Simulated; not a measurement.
**Run report: GeBH₃Cl₂ (charge −1), geometry relaxation**

- system: GeBH₃Cl₂, charge −1, multiplicity 2
- method: B3LYP/def2-SVP, UKS

The geometry comes from this level: PBE0-D4/def2-TZVP. Figures and captions count atoms from 1; the log counts them from 0 in places.

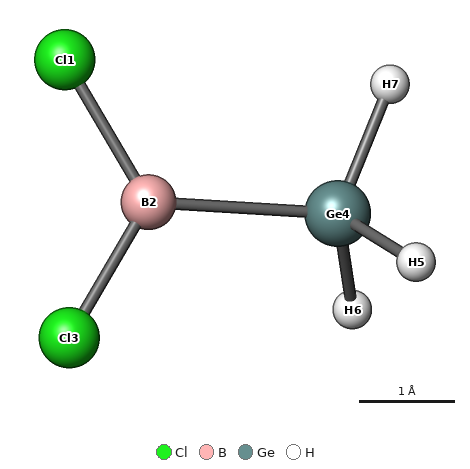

*The starting structure (ball-and-stick view, seen at a tilt; atoms are numbered from 1 in the order of the input). Sticks mark near contacts.*

Bond lengths as drawn: B–Cl 1.74 Å, B–Ge 2.07 Å and Ge–H 1.54 Å.

The input
```yaml
crystal:
  periodic: [false, false, false]
  atoms:
    - symbol: Cl
      position_ang: [1.749500, -1.428200, 1.208700]
    - symbol: B
      position_ang: [0.206400, -1.021900, 0.511500]
    - symbol: Cl
      position_ang: [-1.082400, -2.191800, 0.604700]
    - symbol: Ge
      position_ang: [-0.123100, 0.798500, -0.412200]
    - symbol: H
      position_ang: [-0.556200, 0.560600, -1.868300]
    - symbol: H
      position_ang: [-1.266100, 1.534300, 0.306700]
    - symbol: H
      position_ang: [1.133300, 1.680500, -0.396700]
basis:
  gaussian:
    orbitals: def2-SVP
hamiltonian:
  xc: {name: B3LYP}
relax: {}
magnetization:
  spin_polarized: true
  initial_magnetization: 1
total_charge: -1
```

Command:
```bash
dft run job.yaml --threads 1 --pin off --max-ram 3480MiB --events-out events.jsonl --progress --plain --runs-dir runs
```

Output
```
The last accepted step is kept in runs//last_step.txt (removed where the run ends without a failure and the disk answers)
Functional definition: B3LYP
  name "B3LYP"
  parameter a0 = 0.2
  parameter ax = 0.72
  parameter ac = 0.81
  exchange = (1 - a0 - ax)*slater_x + ax*b88_x + a0*exact_x
  correlation = (1 - ac)*vwn_rpa_c + ac*lyp_c
1015 factors; integrals over basis functions are off by at most 3.1e-4 eV
mean field evaluation 1: about -82275.9840 eV, gradient 1.5e1 eV
mean field evaluation 2: about -82276.4643 eV, gradient 1.4e1 eV
mean field evaluation 4: about -82277.0232 eV, gradient 9.6e-1 eV
mean field evaluation 8: about -82277.0609 eV, gradient 4.2e-2 eV
mean field evaluation 16: about -82277.0609 eV, gradient 3.0e-5 eV
mean field -82277.06091405 eV, -3023.6262191964 hartree, gradient 3.0e-5 eV, S^2 0.754003; 0 other end points of the search recorded, 0 dependent functions left out
the calculation of the forces begins
reference -82277.06117063 eV, -3023.6262286255 hartree; 38, 37 occupied and 59, 60 virtual orbitals, 1015 factors
relax step   1: F+E_penalty+E_count = -82277.06091405 eV  Δ(F+E_penalty+E_count) = +0.000e0 eV  max|allowed force component| = 2.581e0 eV/Å  Δτ_max = 0.0000 Å  (28 SCF iters, accepted)
these checks for a lower state are left out or cut short: starts, cluster_reference, orbital_swaps, neighbouring_geometries, increment
1015 factors; integrals over basis functions are off by at most 3.7e-4 eV
mean field -82277.39477643 eV, -3023.6384884127 hartree, gradient 2.0e-5 eV, S^2 0.753971; 0 other end points of the search recorded, 0 dependent functions left out
[... from here on the field's lines of each further geometry are left out, up to the last ...]
relax step   2: F+E_penalty+E_count = -82277.39477643 eV  Δ(F+E_penalty+E_count) = -3.339e-1 eV  max|allowed force component| = 1.413e0 eV/Å  Δτ_max = 0.1949 Å  (32 SCF iters, accepted)
relax step   3: F+E_penalty+E_count = -82277.48556759 eV  Δ(F+E_penalty+E_count) = -9.079e-2 eV  max|allowed force component| = 4.540e-1 eV/Å  Δτ_max = 0.0603 Å  (32 SCF iters, accepted)
relax step   4: F+E_penalty+E_count = -82277.52157464 eV  Δ(F+E_penalty+E_count) = -3.601e-2 eV  max|allowed force component| = 5.181e-1 eV/Å  Δτ_max = 0.2000 Å  (35 SCF iters, accepted)
relax step   5: F+E_penalty+E_count = -82277.51424552 eV  Δ(F+E_penalty+E_count) = +7.329e-3 eV  max|allowed force component| = 8.205e-1 eV/Å  Δτ_max = 0.1660 Å  (31 SCF iters, rejected (line search))
relax step   6: F+E_penalty+E_count = -82277.54676546 eV  Δ(F+E_penalty+E_count) = -2.519e-2 eV  max|allowed force component| = 2.224e-1 eV/Å  Δτ_max = 0.0830 Å  (31 SCF iters, accepted)
relax step   7: F+E_penalty+E_count = -82277.56412767 eV  Δ(F+E_penalty+E_count) = -1.736e-2 eV  max|allowed force component| = 1.154e-1 eV/Å  Δτ_max = 0.1000 Å  (30 SCF iters, accepted)
relax step   8: F+E_penalty+E_count = -82277.57555711 eV  Δ(F+E_penalty+E_count) = -1.143e-2 eV  max|allowed force component| = 2.270e-2 eV/Å  Δτ_max = 0.1500 Å  (30 SCF iters, accepted)
relax step   9: F+E_penalty+E_count = -82277.57122433 eV  Δ(F+E_penalty+E_count) = +4.333e-3 eV  max|allowed force component| = 2.997e-1 eV/Å  Δτ_max = 0.1230 Å  (30 SCF iters, rejected (line search))
relax step  10: F+E_penalty+E_count = -82277.57827117 eV  Δ(F+E_penalty+E_count) = -2.714e-3 eV  max|allowed force component| = 1.660e-2 eV/Å  Δτ_max = 0.0615 Å  (32 SCF iters, accepted)
relax step  11: F+E_penalty+E_count = -82277.57843107 eV  Δ(F+E_penalty+E_count) = -1.599e-4 eV  max|allowed force component| = 8.264e-2 eV/Å  Δτ_max = 0.0778 Å  (32 SCF iters, accepted)
relax step  12: F+E_penalty+E_count = -82277.57935696 eV  Δ(F+E_penalty+E_count) = -9.259e-4 eV  max|allowed force component| = 1.351e-2 eV/Å  Δτ_max = 0.0233 Å  (33 SCF iters, accepted)
the calculation of the forces begins
reference -82277.57970770 eV, -3023.6452845115 hartree; 38, 37 occupied and 59, 60 virtual orbitals, 1015 factors
relax step  13: F+E_penalty+E_count = -82277.57944274 eV  Δ(F+E_penalty+E_count) = -8.578e-5 eV  max|allowed force component| = 4.884e-3 eV/Å  Δτ_max = 0.0053 Å  (23 SCF iters, accepted)
```

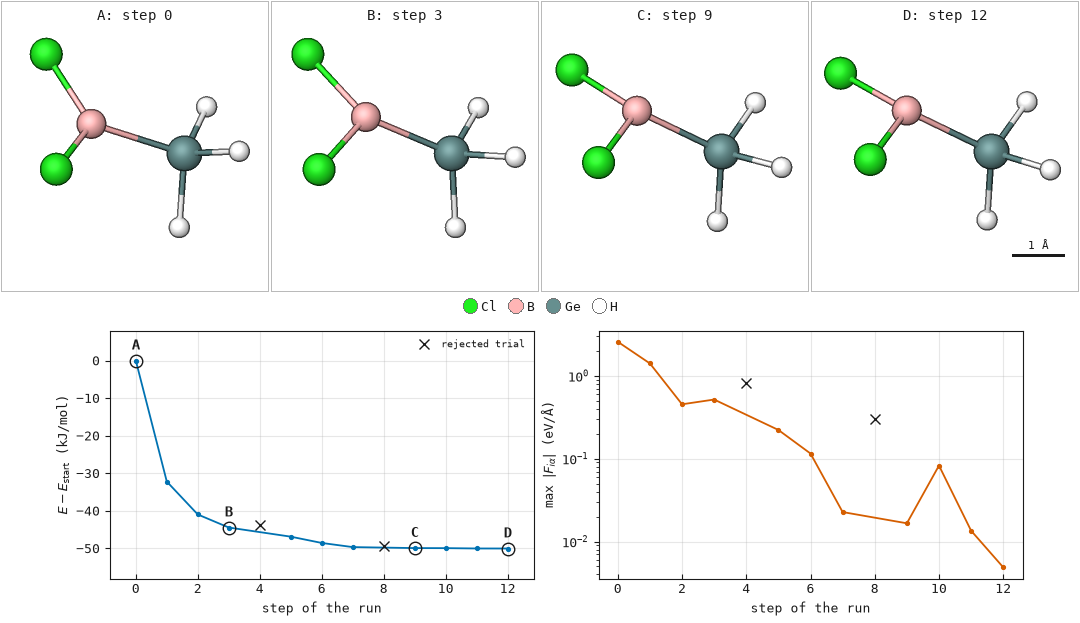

*Frames of the relaxation (ball-and-stick view, seen at a tilt) above the curves, on which the letters mark them (the first geometry is step 0 here and step 1 in the log).*

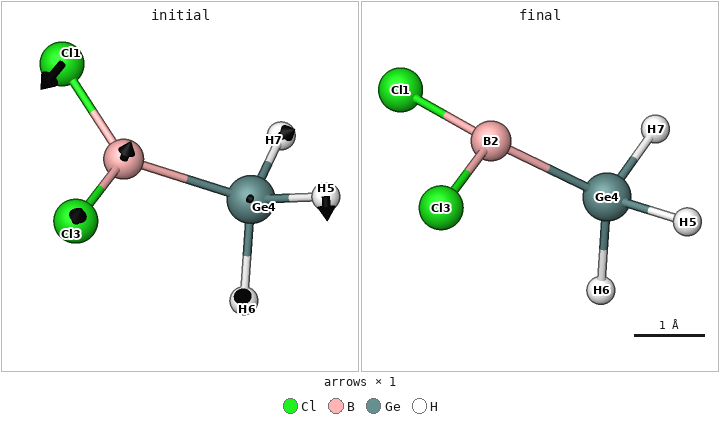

*Before (left) and after (right) the relaxation, at one scale (ball-and-stick view, seen at a tilt). The black arrows give the displacements, at true length.*

The largest move after the best rigid fit is that of Cl1, 0.59 Å. Largest moves by element: Cl 0.59 Å, H 0.36 Å, B 0.33 Å, Ge 0.09 Å. Distances before and after: B2–Cl3 1.743 → 1.868 Å, Ge4–H6 1.538 → 1.591 Å, Ge4–H5 1.538 → 1.568 Å, B2–Ge4 2.068 → 2.051 Å. Among the angles that change: B2–Ge4–H6 109.3° → 121.4°, H6–Ge4–H7 109.2° → 101.3°, H5–Ge4–H6 107.9° → 101.3°. Over 12 geometry steps the energy falls by 50.0 kJ/mol. The largest force component goes from 2.6 to 0.0049 eV/Å. The line search rejected the trial steps at points 4, 8 (counted from 0) and went back. (Atoms are counted from 1 in the order of the input.)

```
1015 factors; integrals over basis functions are off by at most 3.6e-4 eV
mean field -82277.57944274 eV, -3023.6452747743 hartree, gradient 6.2e-5 eV, S^2 0.753301; 1 other end points of the search recorded, 0 dependent functions left out
the calculation of the forces begins
reference -82277.57970770 eV, -3023.6452845115 hartree; 38, 37 occupied and 59, 60 virtual orbitals, 1015 factors
Total energy: -82277.57970770 eV, -3023.6452845115 hartree
Atom 0 at     1.556823    -1.247412     1.718531 Å, force     0.000735    -0.000704     0.001249 eV/Å
Atom 1 at     0.376266    -1.160775     0.273085 Å, force     0.000997    -0.000748    -0.001154 eV/Å
Atom 2 at    -1.019449    -2.399100     0.368703 Å, force    -0.000447    -0.000331     0.000241 eV/Å
Atom 3 at    -0.106816     0.714244    -0.403334 Å, force    -0.001328     0.001102     0.001654 eV/Å
Atom 4 at    -0.886006     0.708271    -1.764067 Å, force    -0.002726    -0.001727    -0.003855 eV/Å
Atom 5 at    -1.001737     1.702983     0.463615 Å, force    -0.002114     0.001267     0.002018 eV/Å
Atom 6 at     1.142318     1.613789    -0.702132 Å, force     0.004884     0.001140    -0.000154 eV/Å
Dipole moment:    -0.089394     0.187147     0.010918 e Å
```

Trajectory as extended XYZ (Å, eV, eV/Å), 13 frames, from step=1 to step=13
```
7
Properties=species:S:1:pos:R:3:forces:R:3 step=1 energy=-82277.06091
Cl    1.7495   -1.4282    1.2087    2.2161  -0.6619   1.0369
B     0.2064   -1.0219    0.5115   -0.1988   2.5815  -1.2283
Cl   -1.0824   -2.1918    0.6047   -1.8198  -1.6372   0.1258
Ge   -0.1231    0.7985   -0.4122    0.4229  -1.8975   0.9888
H    -0.5562    0.5606   -1.8683   -0.3216   0.4578  -0.6572
H    -1.2661    1.5343    0.3067   -0.4960   0.7014  -0.1275
H     1.1333    1.6805   -0.3967    0.1972   0.4559  -0.1384
7
Properties=species:S:1:pos:R:3:forces:R:3 step=2 energy=-82277.39478
Cl    1.8305   -1.5303    1.2818    0.9432  -0.2499   0.4320
B     0.2608   -1.0826    0.5536   -0.3083   1.4131  -0.7471
Cl   -1.0796   -2.2636    0.6384   -0.8649  -0.9088   0.1221
Ge   -0.1231    0.7014   -0.3684   -0.0634   0.1170  -0.0684
H    -0.6182    0.7426   -1.8862    0.0995  -0.2101   0.0519
H    -1.2862    1.6608    0.1598    0.0607  -0.1571   0.1656
H     1.0770    1.7037   -0.4246    0.1331  -0.0043   0.0440
7
Properties=species:S:1:pos:R:3:forces:R:3 step=3 energy=-82277.48557
Cl    1.8344   -1.4763    1.2615    0.3565  -0.1512   0.1959
B     0.2199   -1.0550    0.5230   -0.0634   0.4540  -0.2444
Cl   -1.1118   -2.3074    0.6486   -0.2258  -0.2465   0.0405
Ge   -0.1213    0.7220   -0.3770   -0.1334   0.1034  -0.0874
H    -0.5868    0.6959   -1.9039    0.0194   0.0179   0.1368
H    -1.2792    1.6475    0.2182    0.0873  -0.0740  -0.0731
H     1.1062    1.7052   -0.4160   -0.0406  -0.1036   0.0317
7
Properties=species:S:1:pos:R:3:forces:R:3 step=4 energy=-82277.52158
Cl    1.7938   -1.4515    1.3908   -0.1538   0.2208  -0.1231
B     0.2780   -1.1075    0.3390    0.2055  -0.5181   0.2047
Cl   -1.1014   -2.3193    0.6908   -0.0265   0.1642  -0.0986
Ge   -0.1378    0.7300   -0.3942    0.1441   0.1396   0.0462
H    -0.6302    0.7411   -1.8786   -0.0650  -0.0347  -0.1360
H    -1.2478    1.6552    0.2436   -0.1001   0.0694   0.1113
H     1.1068    1.6839   -0.4370   -0.0042  -0.0412  -0.0046
7
Properties=species:S:1:pos:R:3:forces:R:3 step=5 energy=-82277.51425 accepted=F
Cl    1.7644   -1.3708    1.4716   -0.3581   0.1454  -0.4266
B     0.3378   -1.1795    0.2019    0.1006  -0.4617   0.8205
Cl   -1.1259   -2.2757    0.6898    0.1745   0.1413  -0.2155
Ge   -0.1377    0.7160   -0.3926    0.1413   0.1609  -0.1255
H    -0.6651    0.7515   -1.8592   -0.0699   0.0089  -0.1881
H    -1.2269    1.6389    0.2873   -0.0130  -0.0530   0.1651
H     1.1148    1.6517   -0.4445    0.0247   0.0583  -0.0300
7
Properties=species:S:1:pos:R:3:forces:R:3 step=6 energy=-82277.54677
Cl    1.7647   -1.4072    1.4546   -0.1602   0.1503  -0.1272
B     0.3093   -1.1491    0.2934    0.1441  -0.2224   0.1177
Cl   -1.1153   -2.3041    0.6678    0.0153   0.1200  -0.0812
Ge   -0.1243    0.7250   -0.4077    0.0712  -0.0423   0.0979
H    -0.6667    0.7530   -1.8773   -0.0262  -0.0351  -0.0674
H    -1.2184    1.6280    0.2926   -0.0565   0.0595   0.0793
H     1.1121    1.6864   -0.4690    0.0123  -0.0300  -0.0191
7
Properties=species:S:1:pos:R:3:forces:R:3 step=7 energy=-82277.56413
Cl    1.7157   -1.3533    1.5231   -0.0716   0.0670  -0.0595
B     0.3374   -1.1596    0.2685    0.0784  -0.1139   0.1154
Cl   -1.1056   -2.3051    0.5875   -0.0032   0.0256  -0.0503
Ge   -0.1166    0.7209   -0.4018    0.0152  -0.0152   0.0003
H    -0.7238    0.7238   -1.8482   -0.0132   0.0154  -0.0247
H    -1.1733    1.6387    0.3470    0.0020   0.0249   0.0428
H     1.1276    1.6666   -0.5217   -0.0076  -0.0039  -0.0240
7
Properties=species:S:1:pos:R:3:forces:R:3 step=8 energy=-82277.57556
Cl    1.6372   -1.2741    1.6234   -0.0211  -0.0087   0.0015
B     0.3615   -1.1700    0.2610    0.0071  -0.0101   0.0109
Cl   -1.0772   -2.3437    0.4825    0.0165  -0.0085  -0.0073
Ge   -0.1092    0.7096   -0.4094   -0.0031   0.0020  -0.0120
H    -0.8053    0.7285   -1.8167   -0.0001  -0.0048   0.0145
H    -1.0862    1.6475    0.4211    0.0017   0.0227   0.0075
H     1.1406    1.6343   -0.6075   -0.0011   0.0074  -0.0152
7
Properties=species:S:1:pos:R:3:forces:R:3 step=9 energy=-82277.57122 accepted=F
Cl    1.5786   -1.2621    1.6890    0.0143   0.0047  -0.0070
B     0.3735   -1.1682    0.2657   -0.0598   0.0227   0.0783
Cl   -1.0192   -2.4062    0.3939   -0.0093  -0.0188  -0.0234
Ge   -0.1272    0.7092   -0.3969    0.2997   0.2809   0.1712
H    -0.8645    0.7035   -1.7636   -0.1226  -0.0025  -0.2002
H    -1.0263    1.7433    0.4346    0.0442  -0.1549  -0.0279
H     1.1465    1.6125   -0.6682   -0.1666  -0.1321   0.0091
7
Properties=species:S:1:pos:R:3:forces:R:3 step=10 energy=-82277.57827
Cl    1.6025   -1.2679    1.6670   -0.0089   0.0049  -0.0048
B     0.3692   -1.1650    0.2663    0.0030  -0.0115   0.0166
Cl   -1.0523   -2.3682    0.4319    0.0075   0.0016  -0.0117
Ge   -0.1078    0.7134   -0.4058    0.0001  -0.0028  -0.0014
H    -0.8406    0.7159   -1.7930   -0.0050  -0.0007   0.0033
H    -1.0508    1.6748    0.4396    0.0043   0.0094   0.0024
H     1.1410    1.6291   -0.6516   -0.0010  -0.0009  -0.0043
7
Properties=species:S:1:pos:R:3:forces:R:3 step=11 energy=-82277.57843
Cl    1.5718   -1.2506    1.7063    0.0040  -0.0172   0.0394
B     0.3715   -1.1609    0.2827   -0.0116   0.0805  -0.0826
Cl   -1.0179   -2.3998    0.3697   -0.0275  -0.0517   0.0319
Ge   -0.1141    0.7133   -0.3987    0.0412   0.0064  -0.0131
H    -0.8832    0.7110   -1.7669    0.0108  -0.0162   0.0109
H    -1.0127    1.7160    0.4495   -0.0007  -0.0081   0.0174
H     1.1461    1.6029   -0.6882   -0.0161   0.0063  -0.0039
7
Properties=species:S:1:pos:R:3:forces:R:3 step=12 energy=-82277.57936
Cl    1.5557   -1.2466    1.7173    0.0098  -0.0043   0.0119
B     0.3759   -1.1610    0.2722    0.0008   0.0120  -0.0069
Cl   -1.0199   -2.3988    0.3683   -0.0040  -0.0024  -0.0009
Ge   -0.1064    0.7148   -0.4040   -0.0060   0.0005   0.0094
H    -0.8869    0.7031   -1.7648    0.0049   0.0135   0.0065
H    -1.0003    1.7043    0.4655    0.0011  -0.0096  -0.0127
H     1.1432    1.6162   -0.7001   -0.0066  -0.0096  -0.0073
7
Properties=species:S:1:pos:R:3:forces:R:3 step=13 energy=-82277.57944
Cl    1.5568   -1.2474    1.7185    0.0007  -0.0007   0.0012
B     0.3763   -1.1608    0.2731    0.0010  -0.0007  -0.0012
Cl   -1.0194   -2.3991    0.3687   -0.0004  -0.0003   0.0002
Ge   -0.1068    0.7142   -0.4033   -0.0013   0.0011   0.0017
H    -0.8860    0.7083   -1.7641   -0.0027  -0.0017  -0.0039
H    -1.0017    1.7030    0.4636   -0.0021   0.0013   0.0020
H     1.1423    1.6138   -0.7021    0.0049   0.0011  -0.0002
```

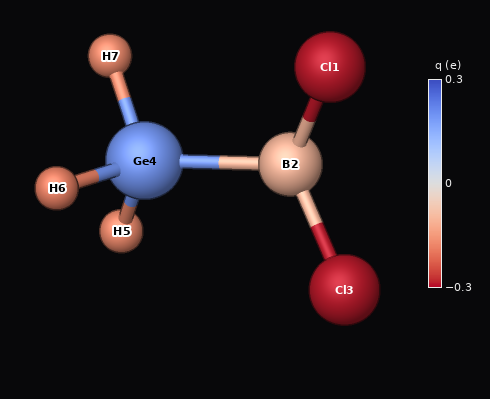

*Mulliken charges, as the colour of each atom (ball-and-stick view, seen at a tilt; atoms are numbered from 1 in the order of the input).*

By element: Cl −0.29, B −0.10, Ge +0.19 and H −0.18 to −0.17 e.

Results in brief

- outcome: converged
- total energy: −3023.645285 hartree
- basis functions: 97
- largest force: 0.005 eV/Å
- ⟨S²⟩: 0.753
- SCF solution under orbital rotations: stable
- hardware: 1 thread of Intel Xeon @ 2.50GHz (Skylake/Cascade Lake), 12 GiB of memory available, shared host
- wall time: 2.7 min
- peak memory: 0.34 GiB
